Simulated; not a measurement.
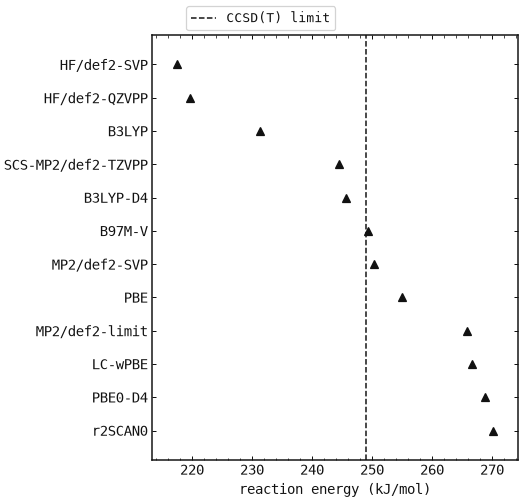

Electronic reaction energy of AlSi₂H₅S ([SiH3][SiH]1[AlH][S]1) → AlSiH₃S ([AlH]1[SiH2][S]1) + SiH₂ ([SiH2]) [singlet] (SMILES in brackets) at several levels (functionals in def2-TZVPP unless a basis is named), isolated molecules at PBE0-D4 triple-zeta geometries, minima by their frequencies, no zero-point or thermal terms. The line is frozen-core CCSD(T) at the basis limit (MP2 extrapolated from triple and quadruple zeta, plus CCSD(T) less MP2 in a smaller set). No dispersion term is added to B3LYP, PBE, LC-wPBE and r2SCAN0. The distance of HF/def2-SVP, SCS-MP2/def2-TZVPP and MP2/def2-SVP to the limit includes basis error. The limit lies 7.3 kJ/mol from CCSD(T)/def2-TZVPP, so the line itself is uncertain by a part of that.

What range do the values span, the line included?

Answer. From 217.6 kJ/mol (HF/def2-SVP) to 270.1 kJ/mol (r2SCAN0).

Give the values.

Answer.
```tsv
level	kJ/mol	less CCSD(T) limit
HF/def2-SVP	217.6	−31.5
HF/def2-QZVPP	219.6	−29.4
B3LYP	231.3	−17.7
SCS-MP2/def2-TZVPP	244.5	−4.5
B3LYP-D4	245.7	−3.4
B97M-V	249.3	0.3
MP2/def2-SVP	250.4	1.4
PBE	255.0	5.9
MP2/def2-limit	265.9	16.8
LC-wPBE	266.6	17.6
PBE0-D4	268.8	19.7
r2SCAN0	270.1	21.1
CCSD(T) limit	249.0	0.0
```
